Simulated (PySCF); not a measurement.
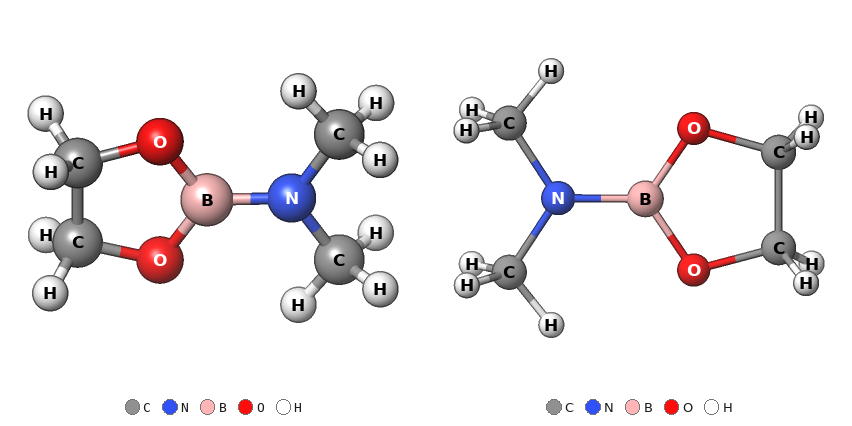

Both panels show the same species.

The geometry was computed by an optimisation with GFN2-xTB. No frequency run is at hand to confirm it as a minimum.

Identify the structure.

The molecule is C₄H₁₀BNO₂. Its SMILES string is `CN(C)B1OCCO1`. Independent rings (smallest set): 1 of 5 members. The point group is C2v. Coordination: 4 C tetrahedral; 1 N trigonal planar; 1 B trigonal planar; 2 O bent.

More results for the same structure follow; atom numbers are the same in all pictures, views and colours differ.

### Dipole moment

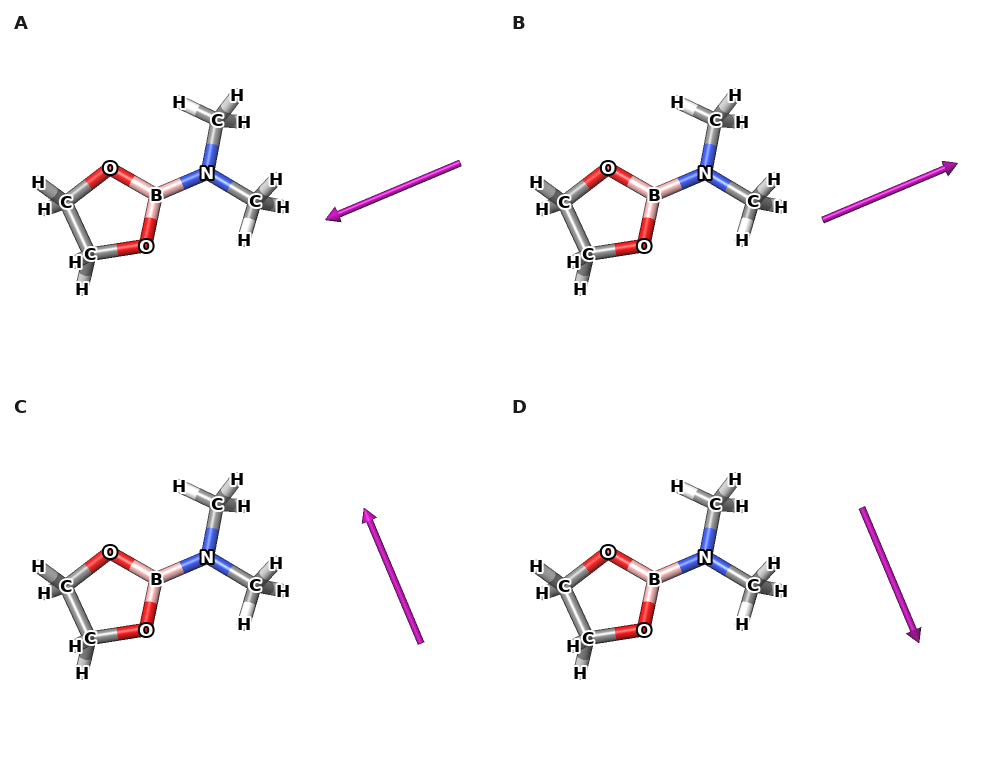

The same molecule four times, each with an arrow. No frequency run is at hand to confirm it as a minimum. Properties computed with PBE0/def2-SVPD, gas phase (PySCF 2.14.0).

**Which arrow points along the dipole moment, from the negative to the positive end?**

A. The dipole moment is 0.52 D.

### Charges

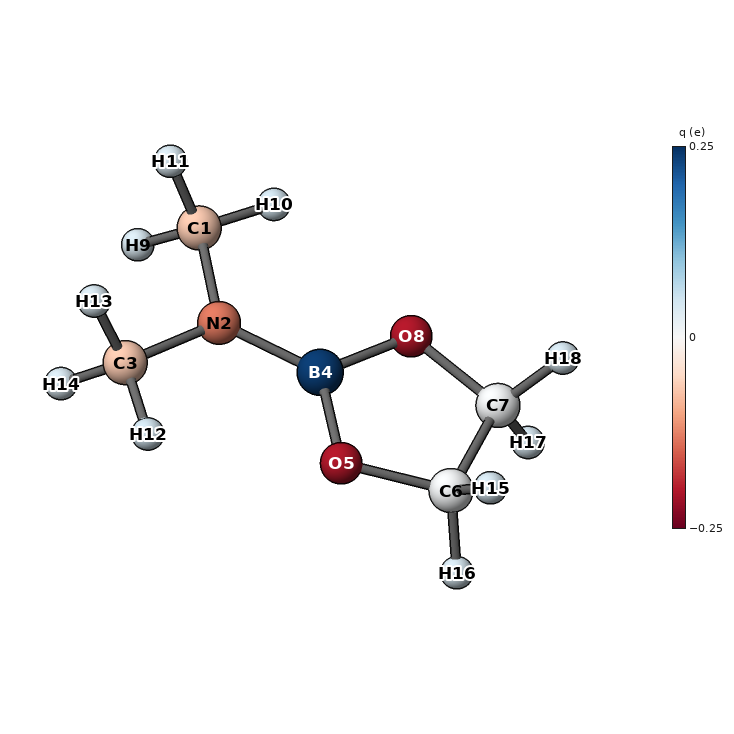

Atoms are coloured by their Hirshfeld charges. No frequency run is at hand to confirm it as a minimum. Level of theory: PBE0/pcSseg-1, gas phase (PySCF 2.14.0).

Give the Hirshfeld charges atom by atom.

```
atom  value (e)
  C1      −0.06
  N2      −0.13
  C3      −0.06
  B4       0.23
  O5      −0.20
  C6       0.01
  C7       0.01
  O8      −0.20
  H9       0.04
 H10       0.05
 H11       0.04
 H12       0.05
 H13       0.04
 H14       0.04
 H15       0.04
 H16       0.04
 H17       0.04
 H18       0.04
```

### Ring current

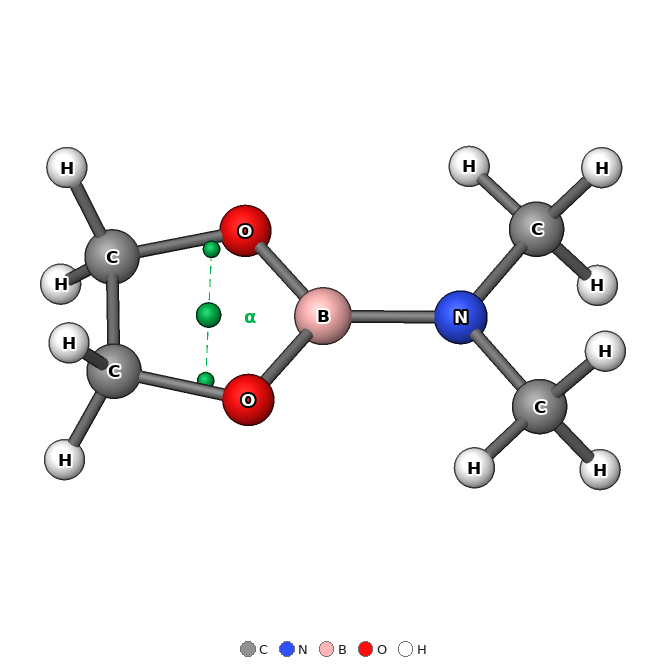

The small points mark where nucleus-independent chemical shifts (NICS) were computed: at the centre of each lettered ring and 1 Å above and below it. No frequency run is at hand to confirm it as a minimum. Level of theory: GIAO PBE0/pcSseg-1 NMR shielding, non-relativistic, gas phase (PySCF 2.14.0).

Give NICS(0), NICS(1) and the out-of-plane component NICS(1)zz for each ring (means of the two sides).

```json
{"ring": "α", "members": "C2BO2", "NICS(0)": "−5.8", "NICS(1)": "−2.0", "NICS(1)zz": "−4.1"}
```

Values in ppm.

**What do the values say about the ring currents?**

Ring α: weak, as in a non-aromatic ring. NICS is one index among several.

The geometry is semi-empirical. Around B such bond lengths and angles can be off by a tenth of an ångström or more and by several degrees, and values that hang on the shape move with them.

Wall time of the runs with 18 atoms in the input: PBE0/pcSseg-1 NMR shielding, 48 s; TDDFT PBE0/def2-SVPD, 82 s. They ran on one thread of Arm Neoverse N1. The times give a sense of scale, and aren't a controlled comparison. The hosts were shared, so the times are rough.
